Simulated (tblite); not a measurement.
## Molecular dynamics, with input and output: C2H9AsSi2 (part 1 of 3)

C2H9AsSi2, computed with GFN2-xTB Langevin dynamics, gas phase (tblite 0.8.0).

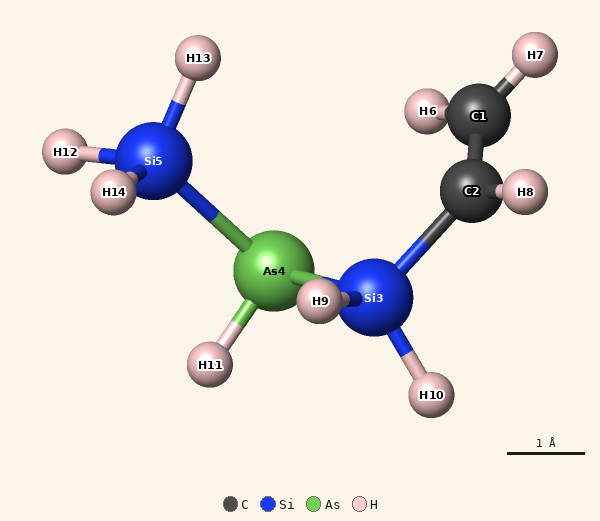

Fig. 1: The structure as given in the input (ball-and-stick view, seen at a tilt; atoms are numbered from 1 in the order of the input).

The input
```
{"job": {"kind": "md", "xc": "GFN2-xTB", "basis": "xTB", "temperature": 200, "steps": 2000, "every": 50}, "charge": 0, "multiplicity": 1}
C     -2.099925     0.681196     0.651413
C     -1.897528     0.287999    -0.593820
Si    -0.472960    -0.836761    -1.113839
As     0.788440    -1.354689     0.768868
Si     2.179529     0.497991     0.769181
H     -1.438395     0.370010     1.453908
H     -2.917590     1.322400     0.946100
H     -2.584130     0.622242    -1.360932
H      0.239798    -0.157181    -2.214752
H     -1.065205    -2.053871    -1.702644
H      1.758836    -2.181066    -0.029529
H      3.312662     0.268771     1.677352
H      1.451565     1.673988     1.266032
H      2.744225     0.858499    -0.539503
```

The first line tells a small driver script what to run in tblite; the rest is the geometry in Å.

Launch command:
```bash
OMP_NUM_THREADS=1 python <driver script> task.json out
```

The program's output
```
t/fs     T/K      E/eV
    0.0   154.9   -398.91454
   25.0   137.5   -398.67236
   50.0   151.4   -398.75099
   75.0   137.2   -398.69479
  100.0   130.2   -398.64982
  125.0   195.7   -398.66538
  150.0   227.3   -398.67131
  175.0   158.0   -398.56561
  200.0   173.2   -398.47140
  225.0   235.5   -398.37952
  250.0   195.7   -398.41359
  275.0   262.9   -398.50961
  300.0   317.9   -398.58276
  325.0   275.0   -398.47368
  350.0   263.5   -398.54960
  375.0   286.2   -398.67753
  400.0   212.6   -398.54119
  425.0   214.6   -398.69941
  450.0   161.7   -398.56919
  475.0   182.2   -398.58169
  500.0   162.4   -398.53037
  525.0   202.3   -398.57268
  550.0   201.5   -398.56792
  575.0   178.8   -398.51718
  600.0   264.5   -398.68046
  625.0   145.3   -398.57901
  650.0   181.2   -398.59605
  675.0   130.8   -398.48957
  700.0   213.1   -398.57613
  725.0   233.0   -398.55453
  750.0   226.7   -398.61862
  775.0   176.3   -398.54124
  800.0   221.0   -398.62183
  825.0   249.9   -398.66343
  850.0   154.3   -398.58945
  875.0   177.4   -398.61904
  900.0   159.3   -398.59860
  925.0   173.1   -398.62074
  950.0   146.6   -398.51919
  975.0   199.1   -398.63808
 1000.0   200.5   -398.58917
```

Trajectory as extended XYZ (Å, eV, eV/Å), 41 frames, from step=0 to step=40
```
14
Properties=species:S:1:pos:R:3:forces:R:3 step=0 time_fs=0.0 energy=-398.91454 temperature=154.9
C    -2.0999    0.6812    0.6514    0.0008   0.0061  -0.0053
C    -1.8975    0.2880   -0.5938    0.0033   0.0014   0.0024
Si   -0.4730   -0.8368   -1.1138   -0.0021  -0.0054  -0.0030
As    0.7884   -1.3547    0.7689   -0.0061  -0.0025   0.0049
Si    2.1795    0.4980    0.7692    0.0014   0.0063   0.0015
H    -1.4384    0.3700    1.4539    0.0035  -0.0028   0.0072
H    -2.9176    1.3224    0.9461    0.0068  -0.0061   0.0019
H    -2.5841    0.6222   -1.3609    0.0044  -0.0005  -0.0030
H     0.2398   -0.1572   -2.2148   -0.0026  -0.0001  -0.0040
H    -1.0652   -2.0539   -1.7026    0.0000   0.0027  -0.0036
H     1.7588   -2.1811   -0.0295   -0.0046  -0.0010   0.0014
H     3.3127    0.2688    1.6774    0.0029   0.0039  -0.0033
H     1.4516    1.6740    1.2660   -0.0043  -0.0016  -0.0003
H     2.7442    0.8585   -0.5395   -0.0034  -0.0005   0.0033
14
Properties=species:S:1:pos:R:3:forces:R:3 step=1 time_fs=25.0 energy=-398.67236 temperature=137.5
C    -2.2059    0.6187    0.6491    1.0071   0.2442  -0.5364
C    -1.9970    0.2608   -0.6207    0.8057  -0.1057   1.1167
Si   -0.4624   -0.7460   -1.1337   -0.7176  -0.7463   0.8776
As    0.7686   -1.3415    0.8069   -0.2183   0.1772  -0.4138
Si    2.2367    0.4367    0.7467    1.1309  -0.6722   0.3936
H    -1.3804    0.4381    1.3905   -1.0446   0.1002  -0.4892
H    -3.0345    1.2514    0.9459    0.0929  -0.3282   0.1699
H    -2.6940    0.4835   -1.3932   -0.5155   0.1842  -0.2299
H     0.1282   -0.1408   -2.3052    0.2886   0.2279  -0.3596
H    -1.1258   -2.0200   -1.5464    0.2318   0.1247  -0.1490
H     1.6595   -2.2620    0.0357    0.0620  -0.0665  -0.0713
H     3.4177    0.2355    1.7311   -0.8167   0.1647  -0.6278
H     1.4211    1.5322    1.1846   -0.2179   0.7100   0.2193
H     2.8633    0.7696   -0.5482   -0.0885  -0.0143   0.0999
14
Properties=species:S:1:pos:R:3:forces:R:3 step=2 time_fs=50.0 energy=-398.75099 temperature=151.4
C    -2.3329    0.6498    0.6343   -1.5126  -0.2670  -0.6128
C    -2.0326    0.2684   -0.6005    0.1141  -0.0608   0.2052
Si   -0.5291   -0.7468   -1.0772    0.5361  -0.0068  -0.6351
As    0.7372   -1.3182    0.7853   -0.0856  -0.2500  -0.0648
Si    2.3154    0.3550    0.7287   -0.4595   0.8311  -0.0779
H    -1.8022    0.2987    1.4986    0.3208   0.1271   0.1833
H    -3.3207    1.1202    0.8145    0.9213  -0.0048   0.1253
H    -2.6658    0.5480   -1.4307   -0.1145   0.1445   0.1127
H     0.1277    0.0438   -2.1732   -0.0222  -0.0685   0.3276
H    -0.8694   -1.9756   -1.8468   -0.1875   0.1201   0.2539
H     1.5522   -2.2999   -0.0426   -0.0501   0.1782   0.1463
H     3.3265    0.1477    1.7434    0.3023  -0.1246   0.2799
H     1.6728    1.6829    1.0759    0.2061  -0.5812  -0.1469
H     3.0068    0.5728   -0.5424    0.0314  -0.0373  -0.0968
14
Properties=species:S:1:pos:R:3:forces:R:3 step=3 time_fs=75.0 energy=-398.69479 temperature=137.2
C    -2.3919    0.6551    0.6517    0.5543   0.0060   0.2301
C    -2.0461    0.3292   -0.5695    0.3908  -0.2101  -0.6510
Si   -0.5802   -0.7628   -1.0613    0.0892   0.7812   0.3992
As    0.7338   -1.3164    0.7489    0.0789  -0.1604   0.6796
Si    2.3951    0.3331    0.7052   -0.1973   0.2178   0.2955
H    -1.8447    0.2895    1.5040    0.0740  -0.2105   0.2225
H    -3.1371    1.3747    0.8539   -0.7663   0.4417   0.2699
H    -2.5815    0.7711   -1.3981   -0.1461   0.0137  -0.0313
H     0.2413    0.1513   -1.8721   -0.0896  -0.0879  -0.4475
H    -1.1931   -1.8727   -1.7484   -0.0126  -0.4457  -0.3930
H     1.5840   -2.2529   -0.0594   -0.0090  -0.0334  -0.0362
H     3.3507    0.2654    1.8608   -0.4014  -0.0092  -0.3737
H     1.8563    1.7196    0.6121    0.0909  -0.3318   0.1278
H     3.1549    0.1281   -0.5117    0.3442   0.0284  -0.2920
14
Properties=species:S:1:pos:R:3:forces:R:3 step=4 time_fs=100.0 energy=-398.64982 temperature=130.2
C    -2.3863    0.6309    0.6704   -0.4955   0.7684   1.3856
C    -2.0294    0.4306   -0.5582    0.3003   0.3579  -2.6350
Si   -0.6006   -0.7111   -1.0874   -0.5886  -0.5714   0.2406
As    0.7332   -1.3217    0.7414   -0.0916   0.6009  -0.0533
Si    2.4714    0.2594    0.6643    0.3454  -0.5494  -0.2571
H    -1.8885    0.1241    1.4843   -0.0364  -0.1219   0.1701
H    -3.1304    1.3755    0.9507    0.0574  -0.3197   0.0495
H    -2.5208    1.0297   -1.3889    0.5078  -0.8023   1.0476
H    -0.1612   -0.1944   -2.3698    0.4313   0.3692  -0.2542
H    -1.1504   -2.0219   -1.5573   -0.0866   0.1721   0.1859
H     1.3744   -2.3444   -0.1090    0.3132  -0.2262  -0.1463
H     3.0487    0.3605    2.0066    0.1116  -0.1058   0.0975
H     1.9572    1.5818    0.4105   -0.2879   0.5008  -0.1742
H     3.6107    0.0804   -0.3018   -0.4804  -0.0726   0.3432
14
Properties=species:S:1:pos:R:3:forces:R:3 step=5 time_fs=125.0 energy=-398.66538 temperature=195.7
C    -2.3345    0.5460    0.7221    0.0535   0.2556  -0.9818
C    -1.9433    0.5183   -0.5508   -0.5427  -0.1034   0.1789
Si   -0.6580   -0.7361   -1.1122    0.4165  -0.2822  -0.1846
As    0.7447   -1.3068    0.7330   -0.3392  -0.6926  -0.4081
Si    2.4932    0.1658    0.6865   -0.1558   0.0964   0.1000
H    -1.7428    0.0519    1.4691   -0.0259  -0.1443   0.3465
H    -3.2276    1.0665    1.0162    0.0267   0.1563   0.3065
H    -2.5581    1.0289   -1.3038    0.3192  -0.1743   0.3453
H    -0.0037   -0.2046   -2.3671   -0.2549  -0.2859   0.4119
H    -1.5216   -1.9550   -1.4057    0.4726   0.4675  -0.0443
H     1.5490   -2.3850   -0.0559   -0.4083   0.4122   0.2490
H     3.1153    0.3038    2.0099    0.0024  -0.0093  -0.0193
H     2.0402    1.4742    0.2489   -0.0240   0.3609  -0.0361
H     3.4802   -0.2970   -0.2569    0.4599  -0.0569  -0.2638
14
Properties=species:S:1:pos:R:3:forces:R:3 step=6 time_fs=150.0 energy=-398.67131 temperature=227.3
C    -2.2788    0.5380    0.8054    0.5070  -1.1839  -0.8782
C    -1.9646    0.4699   -0.4988    0.4473  -0.8988   2.0754
Si   -0.6751   -0.7690   -1.0853    0.5061   0.3473  -0.1749
As    0.7291   -1.3194    0.6741   -0.3353   0.1837   0.7269
Si    2.5371    0.1349    0.6735    0.1693   0.1736  -0.3818
H    -1.8905   -0.2844    1.4724   -0.3382   1.1871  -0.4052
H    -2.9726    1.2523    1.2014   -0.1098   0.0224   0.2163
H    -2.3902    1.1114   -1.2013   -0.5348   1.0466  -0.7632
H     0.0010   -0.1614   -2.2511   -0.0440  -0.0099  -0.0424
H    -1.3713   -1.9470   -1.5565   -0.2162  -0.4256  -0.1791
H     1.4344   -2.3947   -0.0363    0.2115  -0.2794  -0.3379
H     3.1096    0.2803    2.0317   -0.2008   0.0344  -0.1485
H     2.1855    1.4754    0.1186    0.1086  -0.3099   0.2224
H     3.6602   -0.3908   -0.1389   -0.1707   0.1124   0.0703
14
Properties=species:S:1:pos:R:3:forces:R:3 step=7 time_fs=175.0 energy=-398.56561 temperature=158.0
C    -2.2786    0.4697    0.8850    0.8196   0.8268   0.3791
C    -1.8779    0.4659   -0.3794    0.3536  -0.9053   0.5357
Si   -0.6511   -0.7848   -1.1027   -0.7130  -0.2449  -0.4588
As    0.7284   -1.3326    0.6316    0.5121  -0.0854   0.1273
Si    2.5861    0.1265    0.6661   -0.1241   0.0414  -0.5909
H    -1.8358   -0.2426    1.6097   -0.6451   0.3528  -0.4051
H    -2.7921    1.3629    1.2853   -0.0097  -0.9422  -0.0525
H    -2.1843    1.2391   -1.0256   -0.4911   0.7018  -0.5753
H    -0.1211   -0.1362   -2.3184    0.0759  -0.0349   0.0074
H    -1.3567   -2.0457   -1.6018    0.2801   0.6329   0.2637
H     1.3623   -2.3590   -0.2568    0.1954  -0.1053   0.0841
H     2.8876    0.0537    2.0784    0.3032   0.0876   0.4830
H     2.2895    1.5548    0.3643   -0.0163  -0.3383   0.0021
H     3.8443   -0.2009   -0.0843   -0.5407   0.0131   0.2002
14
Properties=species:S:1:pos:R:3:forces:R:3 step=8 time_fs=200.0 energy=-398.47140 temperature=173.2
C    -2.2030    0.3692    0.9085   -0.9294   0.2924   0.2750
C    -1.8037    0.5157   -0.3245    0.3162   1.0728  -1.8821
Si   -0.6466   -0.7377   -1.1924    1.0153   1.2740   0.8136
As    0.7263   -1.3611    0.6106   -0.1523  -0.4317   0.3270
Si    2.5381    0.0620    0.7042   -0.4686  -0.2529   0.6119
H    -1.8365   -0.4043    1.5344    0.1239  -0.5528   0.5350
H    -3.0294    0.9774    1.2404    0.1842   0.0964   0.5964
H    -2.2363    1.4115   -0.8519    0.4830  -1.0973   0.1320
H    -0.0300   -0.2535   -2.4488   -0.1820   0.0202   0.1238
H    -1.5180   -1.8232   -1.4116   -0.7769  -1.1116  -0.4626
H     1.5203   -2.5062   -0.0050   -0.1873   0.2323  -0.1135
H     3.2413    0.1242    2.0015   -0.1421  -0.1157  -0.0402
H     2.0517    1.3934    0.4662   -0.0481   0.6245  -0.2201
H     3.4889   -0.4187   -0.2364    0.7640  -0.0507  -0.6965
14
Properties=species:S:1:pos:R:3:forces:R:3 step=9 time_fs=225.0 energy=-398.37952 temperature=235.5
C    -2.1304    0.3056    0.8592    0.0833  -0.4270  -1.0173
C    -1.7242    0.5489   -0.3701   -0.5144   0.7700  -0.4052
Si   -0.6355   -0.6909   -1.2009    0.2074  -1.0758  -1.0896
As    0.6776   -1.4116    0.5963   -0.2135  -0.5877  -0.6829
Si    2.5036   -0.0574    0.6536    0.9071   1.1373  -0.2684
H    -1.9318   -0.6747    1.2305    0.0324  -0.2699   0.8092
H    -2.7794    0.9673    1.3259   -0.8588   0.7527   1.1641
H    -2.0284    1.4785   -0.8635    0.2327  -0.3165   0.1855
H    -0.2429    0.0311   -2.4321    0.3204  -0.1097   0.0689
H    -1.3064   -1.9783   -1.8298    0.3023   0.9661   0.6112
H     1.3195   -2.3841   -0.3810    0.0976  -0.0341   0.3283
H     3.1427   -0.3195    1.9870   -0.1047   0.1534  -0.4732
H     2.2327    1.4319    0.5182   -0.1131  -0.6514   0.3042
H     3.5441   -0.1395   -0.4367   -0.3785  -0.3074   0.4652
14
Properties=species:S:1:pos:R:3:forces:R:3 step=10 time_fs=250.0 energy=-398.41359 temperature=195.7
C    -2.2784    0.2702    0.8636    1.2320  -0.7699  -0.3893
C    -1.7287    0.5555   -0.3216    0.1136  -0.5609   0.3684
Si   -0.5671   -0.7066   -1.2327    0.9676   1.9251   1.3254
As    0.6324   -1.4873    0.5908    0.1090   0.4757   0.6317
Si    2.5414   -0.0866    0.6009   -0.6956  -1.0832   0.0162
H    -2.0805   -0.7793    1.2438   -0.4933   1.3542   0.0138
H    -2.7182    1.0307    1.5034   -0.2766  -0.5456  -0.2116
H    -1.9012    1.5260   -0.7499    0.0817   0.2806  -0.0785
H     0.3750    0.0237   -2.1332   -0.4311  -0.1088  -0.0769
H    -1.5024   -1.5126   -1.8621   -1.0596  -1.3621  -1.1074
H     1.4365   -2.5508   -0.0088    0.1884  -0.5265  -0.4868
H     3.2731   -0.4415    1.7996    0.2810  -0.1020   0.3403
H     2.1286    1.2666    0.7618   -0.1634   0.8998  -0.0695
H     3.4413   -0.3178   -0.5145    0.1463   0.1237  -0.2758
14
Properties=species:S:1:pos:R:3:forces:R:3 step=11 time_fs=275.0 energy=-398.50961 temperature=262.9
C    -2.3670    0.2732    0.7766   -1.0961   1.0701   1.4108
C    -1.7001    0.5220   -0.3150    0.6247  -0.2534  -1.2309
Si   -0.5299   -0.6551   -1.2128   -0.5706  -1.0087   0.3656
As    0.6115   -1.5560    0.6069    0.6869  -0.3366  -0.4790
Si    2.5392   -0.1665    0.5844   -0.4066  -0.0856  -0.0433
H    -2.1474   -0.5764    1.4295   -0.4594   0.1993  -0.3099
H    -3.1072    1.0711    1.0947    0.8472  -1.2982   0.1856
H    -1.8722    1.4550   -0.8020   -0.3007   0.4432  -0.4142
H     0.0924    0.0997   -2.2625    0.4625   0.4156  -0.4685
H    -1.2346   -1.7908   -2.0106    0.2771   0.7396   0.6236
H     1.1830   -2.6219   -0.3690    0.0381   0.2818   0.5125
H     3.6295   -0.3833    1.5552   -0.2753  -0.0964   0.0519
H     2.0587    1.2204    0.7362    0.0566  -0.0568   0.0868
H     3.2047   -0.2243   -0.7079    0.1156  -0.0138  -0.2909
14
Properties=species:S:1:pos:R:3:forces:R:3 step=12 time_fs=300.0 energy=-398.58276 temperature=317.9
C    -2.3723    0.3269    0.7188   -0.6309  -0.0105  -0.2900
C    -1.8403    0.5626   -0.4519    2.0908  -0.0638  -1.0349
Si   -0.4440   -0.5909   -1.2110   -0.4912   0.6554   0.0666
As    0.6048   -1.6106    0.6333   -0.6650   0.1222   0.0559
Si    2.4344   -0.2750    0.5932    0.7251   1.0505  -0.2397
H    -2.2307   -0.6241    1.1645    0.0666  -0.6414   0.6313
H    -3.1214    0.9724    1.1161   -0.2281   0.2806   0.5077
H    -1.9376    1.5398   -0.9037   -0.3116  -0.0459  -0.1629
H     0.3508    0.2010   -2.2470   -0.3316  -0.3217   0.6033
H    -1.1773   -1.5907   -1.9838   -0.0932  -0.2104  -0.1878
H     1.3620   -2.6986   -0.0561   -0.0545  -0.0564  -0.2938
H     3.3938   -0.8601    1.5527    0.0398   0.1845  -0.1362
H     2.2039    1.1917    0.9399    0.0142  -0.8174  -0.0431
H     3.0714   -0.1775   -0.7712   -0.1306  -0.1255   0.5235
```

Run time: the tblite run behind this (14 atoms in its input) took 44 s on one thread of Intel Xeon at 2.5 GHz, with a peak memory of 0.18 GiB. The host was shared with other jobs.
